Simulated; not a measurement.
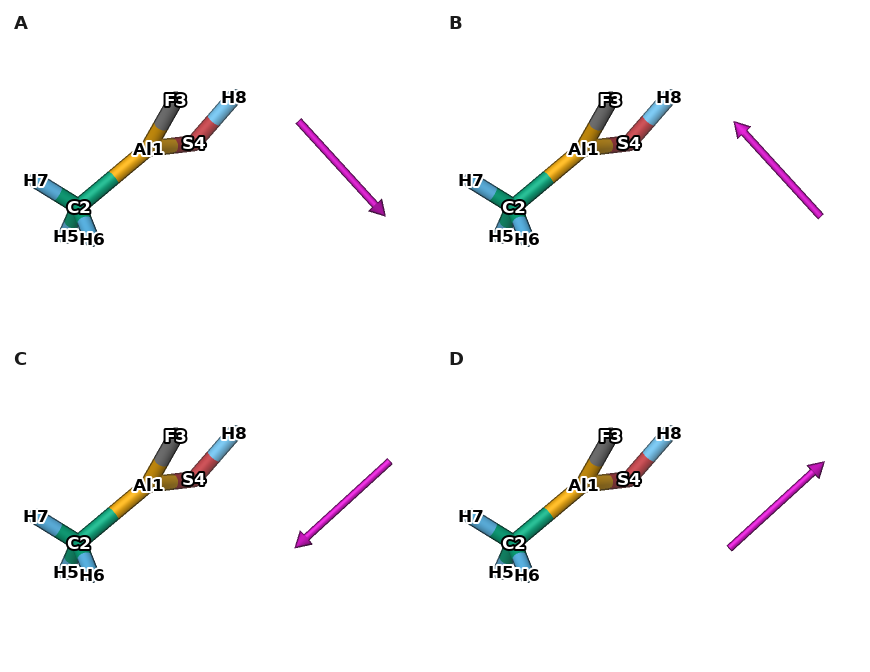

The same molecule four times, each with an arrow. Computed geometry: PBE0-D4/def2-TZVP optimisation. Method: RKS PBE0-D4/def2-TZVP.

Which arrow points along the dipole moment, from the negative to the positive end?

C. The dipole moment is 1.14 D; it points from the side of H8 to the side of H5 (the outermost atoms at the two ends).

Cost: the PBE0-D4/def2-TZVP relaxation behind this (8 atoms in its input) took 26 s of wall time on 8 threads of Arm Neoverse V2. The host was shared, so the time is rough. The program was a development build.
